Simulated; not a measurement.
Single-point calculation of TlGa₃

TlGa₃ (8 atoms in the cell), computed with DFT, PBE, plane waves, PAW, no spin polarisation.

The structure was made by swapping elements on the sites of another compound; it need not be a known phase. Figures and captions count atoms from 1; the log counts them from 0 in places.

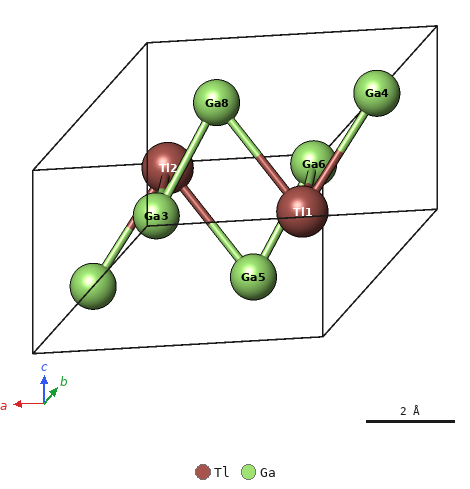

Figure 1. The input geometry (ball-and-stick view of the cell of the calculation, seen at an oblique angle; atoms are numbered from 1 in the order of the input).

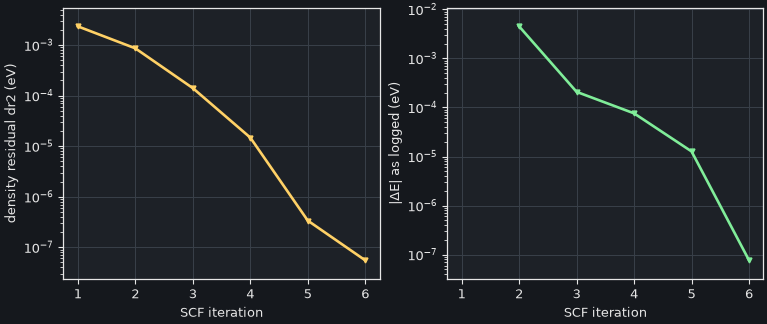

Figure 2. Convergence of the self-consistent field: density residual dr2 and size of the energy change against the SCF iteration. The residual falls at every step.

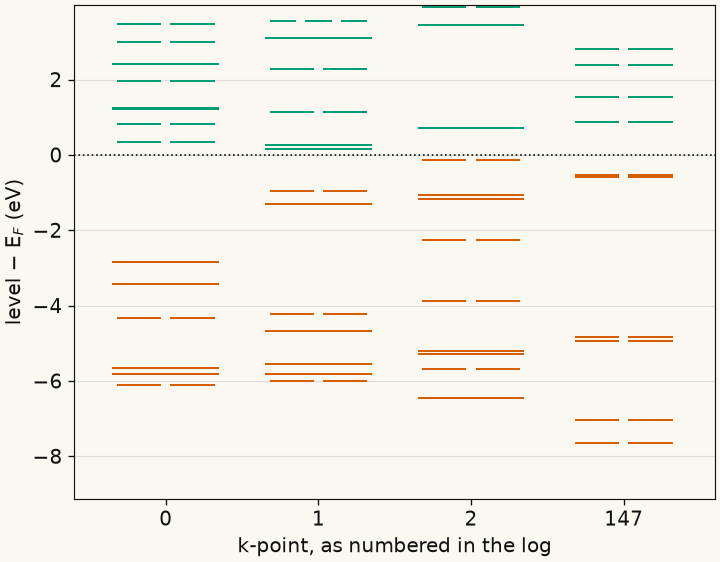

Figure 3. Kohn–Sham levels near the Fermi level (dotted) at the few k-points that the log prints; levels within 0.02 eV of each other stand side by side. The system is metallic on the full mesh.

The input and output of the run follow.

### Input file
```yaml
crystal:
  lattice:
    - [6.6733513702, 0.0, 0.0]
    - [-3.3366756851, 5.779291815, 0.0]
    - [0.0, 0.0, 4.7550318225]
  atoms:
    - { symbol: Tl, position: [0.3333333333, 0.6666666667, 0.25] }
    - { symbol: Tl, position: [0.6666666667, 0.3333333333, 0.75] }
    - { symbol: Ga, position: [0.850864674, 0.7017293481, 0.25] }
    - { symbol: Ga, position: [0.149135326, 0.850864674, 0.75] }
    - { symbol: Ga, position: [0.2982706519, 0.149135326, 0.25] }
    - { symbol: Ga, position: [0.149135326, 0.2982706519, 0.75] }
    - { symbol: Ga, position: [0.850864674, 0.149135326, 0.25] }
    - { symbol: Ga, position: [0.7017293481, 0.850864674, 0.75] }
  symmetry: { detect: false }
kpoints:
  mp_grid: { grid: [6, 6, 8] }
hamiltonian:
  xc: pbe
scf:
  occupations: { method: gaussian, width: 0.1 }
  mixing: { preconditioner: local_kerker }
output:
  forces: true
  eigenvalues: true
  stress: true
accuracy: medium
```

Command:
```bash
dft run input.yaml --threads 1 --pin off --max-ram 2560MiB --backend cpu --events-out ev --progress --plain --runs-dir out
```

### The program's output
```
Engine: dft, x86_64-unknown-linux-gnu
Pseudopotentials: kind: paw
Pseudopotential: Tl, paw, valence charge 13, recommended cutoff 420 eV (normal), Tl.paw
Pseudopotential: Ga, paw, valence charge 13, recommended cutoff 420 eV (normal), Ga.paw
Functional definition: PBE
  parameter kappa = 0.804
  parameter beta = 0.06672455060314922
  exchange = pbe_x(kappa = kappa, mu = beta*pi^2/3)
  correlation = pbe_c(beta = beta)
Crystal: 8 atoms, lattice volume = 183.388 Å³
Basis set: ecut = 420 eV, 3591 PW (Γ), exchange–correlation on 90×90×64 points (8 copies of the dense FFT grid, shifted against one another)
Bands: 63, of which v1, the nominal top of the filled ones, is band 52 counted from 1 (51 counted from 0)
Symmetry: 1 space group operations
k-points: 148 of 288 (time reversal used)
Non-local potential: Tl, projectors of the file, l = 0: 2, l = 1: 2, l = 2: 2, l = 3: 1
Non-local potential: Ga, projectors of the file, l = 0: 2, l = 1: 2, l = 2: 3, l = 3: 1
PAW form: soft (Blöchl's): semilocal exchange-correlation on the pseudo side does not see the compensation charge
PAW one-centre angular grid: Tl, 590 points (default); XC on 64 Gauss nodes
PAW one-centre angular grid: Ga, 590 points (default); XC on 64 Gauss nodes
Initial density: superposition of atomic densities (neutral atoms: chi_scale 0, normalization atom), corrected by the library's trained network
Initial wavefunctions: pseudopotential atomic-orbital guess
Functional: x = pbe(κ = 0.804, μ = 0.2195149727645171), c = pbe(β = 0.06672455060314922)
SCF iter   1: F=—  HF=-45585.707984 eV  |F-HF|=—  |Δ(HF+E_count)|=         —  Δρ=1.40e-3  dr2=2.35e-3  ethr=1.77e-3  ⟨swp⟩=6.5  Hψ=34263  notcnv=0  defer=23
SCF iter   2: F=—  HF=-45585.703480 eV  |F-HF|=—  |Δ(HF+E_count)|=   4.50e-3  Δρ=7.06e-4  dr2=8.64e-4  ethr=2.26e-6  ⟨swp⟩=2.1  Hψ=17367  notcnv=0  defer=34
SCF iter   3: F=—  HF=-45585.703688 eV  |F-HF|=—  |Δ(HF+E_count)|=   2.08e-4  Δρ=4.05e-4  dr2=1.41e-4  ethr=8.31e-7  ⟨swp⟩=2.0  Hψ=16363  notcnv=0  defer=34
SCF iter   4: F=—  HF=-45585.703613 eV  |F-HF|=—  |Δ(HF+E_count)|=   7.58e-5  Δρ=1.13e-4  dr2=1.48e-5  ethr=1.35e-7  ⟨swp⟩=2.0  Hψ=15085  notcnv=0  defer=34
SCF iter   5: F=—  HF=-45585.703600 eV  |F-HF|=—  |Δ(HF+E_count)|=   1.27e-5  Δρ=1.35e-5  dr2=3.37e-7  ethr=1.43e-8  ⟨swp⟩=2.0  Hψ=16363  notcnv=0  defer=34
SCF iter   6: F=-45585.703600 eV  HF=-45585.703600 eV  |F-HF|=6.44e-9  |Δ(HF+E_count)|=   7.65e-8  Δρ=7.97e-6  dr2=5.51e-8  ethr=9.62e-11  ⟨swp⟩=8.2  Hψ=40827  notcnv=0
SCF 1 converged in 6 iterations: F = -45585.703600 eV  dr2 = 5.51e-8
  greatest PAW one-centre occupation: 0.995 electrons in one spin orbital (limit 2), on the Ga atom at site 4 (counted from 0), in its partial waves of l = 2
SCF converged after 6 iterations
Free energy (F): -45585.703600 eV
Harris-Foulkes:  -45585.703600 eV  (|F-HF|=6.44e-9)
Internal energy: -45585.686636 eV  (E = F + TS)
E sigma→0 (E₀):  -45585.695118 eV
Entropy (-TS):   -0.016964 eV (-2.120 meV/atom)
Fermi energy:    8.934188 eV
--- Per-component energies (eV) ---
  E_band       = -283.804439
  E_kinetic    = 1351.835649
  E_local      = -13309.743648  (includes V_loc(G=0)·N_el)
  E_nonlocal   = 3163.992031
  E_hartree    = 6056.670286
  E_xc         = -876.426214
  E_vxc        = -630.870858  (∫ρ·V_xc dr)
  E_paw        = -32237.371885  (= ΣΔE_a)
  E_vpaw       = -2972.338022  (= ΣTr[D̂ρ^β])
  E_aug_tail   = -0.000644  (compensation charges beyond the density's cutoff)
  E_ewald      = -9734.642212
  E_smearing   = -0.016964  (= −TS)
  E_closure    = 0.000000  (closes the sum)
  Σ components = -45585.703600   (vs F -45585.703600, Δ=0.00e0)
--- Forces (eV/Å), atoms counted from 1 ---
  atom   1  Tl     0.00000195     0.00000182    -0.00000018
  atom   2  Tl    -0.00000189    -0.00000180     0.00000020
  atom   3  Ga    -0.00000103    -0.00020366    -0.00000003
  atom   4  Ga     0.00017717    -0.00010083     0.00000008
  atom   5  Ga     0.00017717     0.00010188    -0.00000014
  atom   6  Ga     0.00000097     0.00020366     0.00000002
  atom   7  Ga    -0.00017721     0.00010072    -0.00000012
  atom   8  Ga    -0.00017717    -0.00010190     0.00000014
  max |Σ_I F_I| component: 1.08e-7 eV/Å
--- Stress (GPa, compression-positive) ---
        0.001407       0.000001       0.000000
        0.000001       0.001404       0.000000
        0.000000       0.000000       0.003763
  P = ⅓ Tr σ = 0.0022 GPa (0.022 kbar)
--- Band table (eV; the first three rows and the last of 148) ---
  k-point 0: bands = ["-5.9764", "-5.9744", "-5.9726", "-5.9726", "-5.9513", "-5.9230", "-5.9230", "-5.9199", "-5.9052", "-5.9052", "-5.8868", "-5.8848", "-5.8848", "-5.8293", "-5.8293", "-5.8245", "-5.8205", "-5.8205", "-5.7965", "-5.7965", "-5.7835", "-5.7768", "-5.7768", "-5.7667", "-5.7564", "-5.7564", "-5.7427", "-5.7341", "-5.7341", "-5.6867", "-2.3782", "-2.3655", "-2.3655", "-2.3279", "-2.3279", "-2.3145", "-2.3145", "-2.3125", "-2.2922", "-2.2922", "-1.3432", "2.8297", "2.8297", "3.1061", "3.2710", "4.5964", "4.5964", "5.5161", "6.1004", "9.2621", "9.2621", "9.7571", "9.7571", "10.1435", "10.1767", "10.8861", "10.8861", "11.3578", "11.9261", "11.9398", "12.4185", "12.4185", "12.9679"]
  k-point 1: bands = ["-5.9821", "-5.9705", "-5.9691", "-5.9691", "-5.9420", "-5.9332", "-5.9332", "-5.9039", "-5.9038", "-5.9038", "-5.8892", "-5.8879", "-5.8879", "-5.8434", "-5.8212", "-5.8211", "-5.8179", "-5.8179", "-5.8005", "-5.8005", "-5.7757", "-5.7719", "-5.7719", "-5.7713", "-5.7713", "-5.7664", "-5.7433", "-5.7205", "-5.7205", "-5.6966", "-2.3748", "-2.3748", "-2.3686", "-2.3271", "-2.3271", "-2.3195", "-2.3195", "-2.3078", "-2.2877", "-2.2877", "-1.2349", "2.9318", "2.9318", "3.1079", "3.3700", "4.2623", "4.7160", "4.7160", "7.6395", "7.9707", "7.9707", "9.0916", "9.1851", "10.0700", "10.0700", "11.2162", "11.2162", "12.0410", "12.4934", "12.4949", "12.4949", "13.0812", "13.9645"]
  k-point 2: bands = ["-5.9856", "-5.9605", "-5.9605", "-5.9598", "-5.9468", "-5.9468", "-5.9151", "-5.9051", "-5.9051", "-5.8965", "-5.8964", "-5.8964", "-5.8791", "-5.8706", "-5.8264", "-5.8264", "-5.8154", "-5.8154", "-5.7926", "-5.7926", "-5.7840", "-5.7840", "-5.7713", "-5.7670", "-5.7584", "-5.7584", "-5.7452", "-5.7233", "-5.7075", "-5.7075", "-2.3896", "-2.3896", "-2.3519", "-2.3519", "-2.3446", "-2.3057", "-2.3057", "-2.2980", "-2.2834", "-2.2834", "-0.9084", "2.4889", "3.2379", "3.2379", "3.6533", "3.7390", "5.0500", "5.0500", "6.6789", "6.6789", "7.7631", "7.8685", "8.8060", "8.8060", "9.6491", "12.3829", "12.8623", "12.8623", "12.9863", "12.9863", "13.8550", "14.8776", "15.5324"]
  k-point 147: bands = ["-5.9514", "-5.9514", "-5.9462", "-5.9462", "-5.9427", "-5.9427", "-5.9144", "-5.9144", "-5.9022", "-5.9022", "-5.8932", "-5.8932", "-5.8428", "-5.8428", "-5.8319", "-5.8319", "-5.8287", "-5.8287", "-5.7963", "-5.7963", "-5.7905", "-5.7905", "-5.7808", "-5.7808", "-5.7714", "-5.7714", "-5.7278", "-5.7278", "-5.7156", "-5.7156", "-2.3854", "-2.3854", "-2.3631", "-2.3631", "-2.3282", "-2.3282", "-2.3199", "-2.3198", "-2.2821", "-2.2821", "1.2859", "1.2859", "1.9019", "1.9019", "3.9989", "3.9989", "4.0975", "4.0975", "8.3464", "8.3464", "8.4054", "8.4054", "9.7933", "9.7933", "10.4807", "10.4807", "11.3115", "11.3115", "11.7445", "11.7445", "14.8145", "14.8145", "14.8725"]
```

### Results in brief

```tsv
quantity	value
outcome	converged
space group (tolerance 0.01 Å)	P6₃/mmc (194)
electrons treated	104
free energy	−45585.7036 eV
Fermi energy	8.934 eV
gap on the k-point mesh	none (metallic)
pressure	0.00 GPa
largest force (length of the vector)	under 0.001 eV/Å
hardware	1 thread of Intel Xeon (Granite Rapids), 192 GiB of memory available, shared host
wall time	60 s
peak memory	1.2 GiB
```

### Notes

Settings chosen away from the usual ones: scf.mixing.preconditioner set to local_kerker; crystal.symmetry set to {"detect": false}; accuracy set to medium; basis.ecutwfc removed. Spin–orbit coupling is left out, which matters for Tl.
